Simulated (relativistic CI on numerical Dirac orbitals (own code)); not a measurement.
Cf²⁺: relativistic CI calculation

Cf²⁺. Computed at this level: Dirac-Coulomb-Breit CI, KLI orbitals optimised for each configuration, model QED (radiative potential, 1s self-energy scaled to tabulated hydrogen-like ionisation energies), valence Slater integrals scaled by 0.7, multiplet model of photoemission in the sudden approximation (relativistic CI on numerical Dirac orbitals, in-house).

**Input file**
```
atom Cf  Z=98  charge=2  electrons=96
nucleus A=251  rms_radius_fm=5.8435
hamiltonian dirac-coulomb  breit=on  qed=on  c_scale=1
orbitals kli  potential=per-configuration
slater_scale 0.7
correlation none
mixing on
configurations
  [Rn] 5f10
  [Rn] 5f9
end
photoemission 5f valence T=80 lorentz=0.2 gauss=0.3
crystal_field free
```

Hardware: 1 CPU thread, shared host.

The program writes its results to a structured record and prints no log; tables and figures of this report are taken from that record.

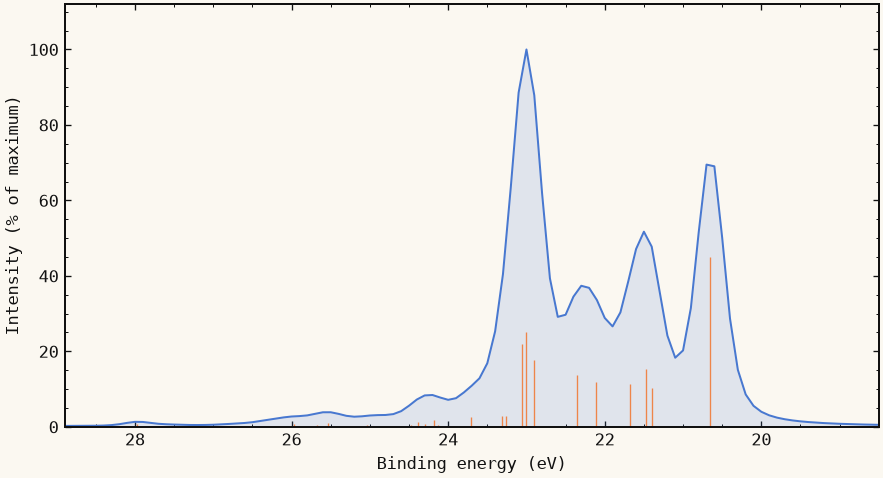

Figure 1. 5f valence photoemission of Cf²⁺ (californium, Z = 98), [Rn] 5f¹⁰, in no crystal field (free ion). Sticks are the strongest transitions, on a scale of their own. Multiplet model: relativistic Dirac–Coulomb–Breit theory, one configuration a step, Slater integrals scaled by 0.7, 80 K, Voigt broadening (Lorentzian 0.2 eV, Gaussian 0.3 eV full widths), computed with a radial Dirac CI code. The main maxima lie at 20.7 eV (69), 21.5 eV (52), 22.3 eV (37), 23.0 eV (100) and 24.2 eV (8), heights in % of the largest; the centroid is at 22.2 eV. The ground state has S = 1.77.

**Results in brief**

| quantity | value |
| --- | --- |
| outcome | converged |
| CPU time | 12 s |

**Notes**

To bear in mind: free-ion energies without screening by ligands, so binding energies differ from solids by tens of eV.
